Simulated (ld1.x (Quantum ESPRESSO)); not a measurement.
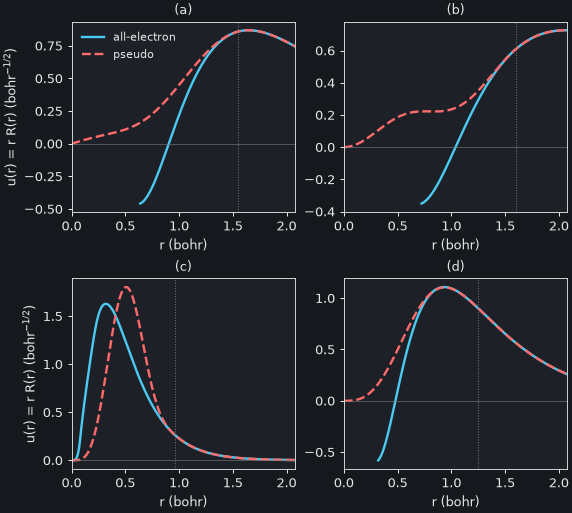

Partial waves u(r) = r R(r), all-electron (solid) and pseudo (dashed). Dotted lines mark the matching radii. The all-electron curves start outside the innermost oscillations, which aren't drawn.

ld1.x (Quantum ESPRESSO) 7.5, PBE, scalar-relativistic. The levels are (a) -21.88 eV, (b) -7.72 eV, (c) -216.66 eV, (d) -46.27 eV.

### Which element and which shells are these?

Radon (Rn), core [Xe], valence 4f14 5d10 6s2 6p6 (neutral): (a) 6s, (b) 6p, (c) 4f, (d) 5d.

### Are the pseudo-waves norm-conserving?

Yes. The RRKJ scheme keeps the all-electron norm inside the radius.

The potential isn't sound: its ghost test gives ghost states below the valence levels: s at -124.1 eV, p at -27.0 eV.

The run behind this took 4.1 s on one thread (processor not recorded).
